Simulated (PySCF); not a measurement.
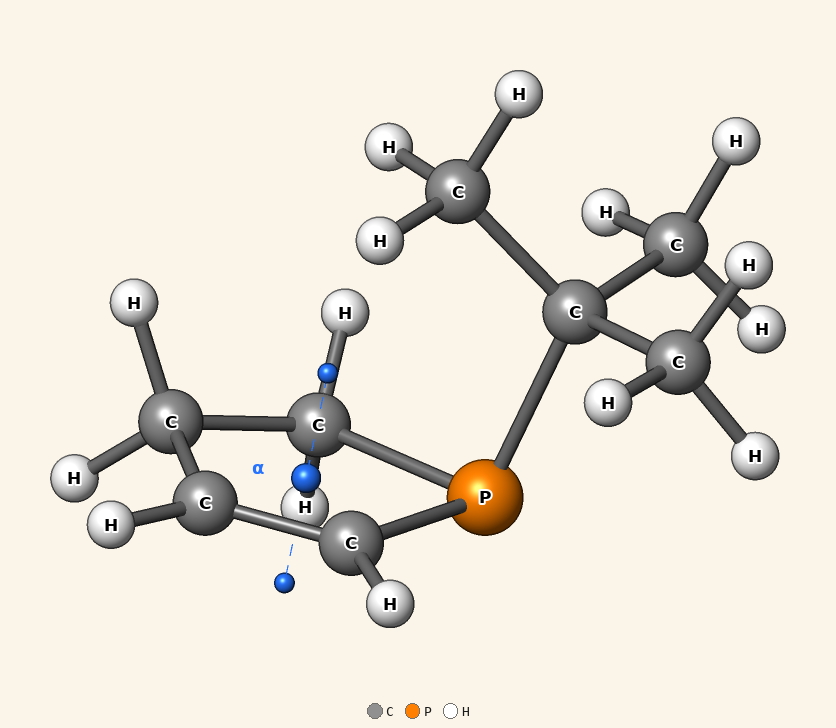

The small points mark where nucleus-independent chemical shifts (NICS) were computed: at the centre of each lettered ring and 1 Å above and below it. The geometry was computed by an optimisation with GFN2-xTB. No frequency run is at hand to confirm it as a minimum. Level of theory: GIAO PBE0/pcSseg-1 NMR shielding, non-relativistic, gas phase (PySCF 2.14.0).

Give NICS(0), NICS(1) and the out-of-plane component NICS(1)zz for each ring (means of the two sides).

| ring | members | NICS(0) | NICS(1) | NICS(1)zz |
| --- | --- | --- | --- | --- |
| α | C4P | −3.6 | −3.7 | −5.9 |

Values in ppm.

> What do the values say about the ring currents?

Ring α: weak, as in a non-aromatic ring. NICS is one index among several.

The geometry is semi-empirical. Around P such bond lengths and angles can be off by a tenth of an ångström or more and by several degrees, and values that hang on the shape move with them.

The PBE0/pcSseg-1 NMR shielding run behind this (24 atoms in its input) took 2.7 min of wall time on one thread (processor not recorded).
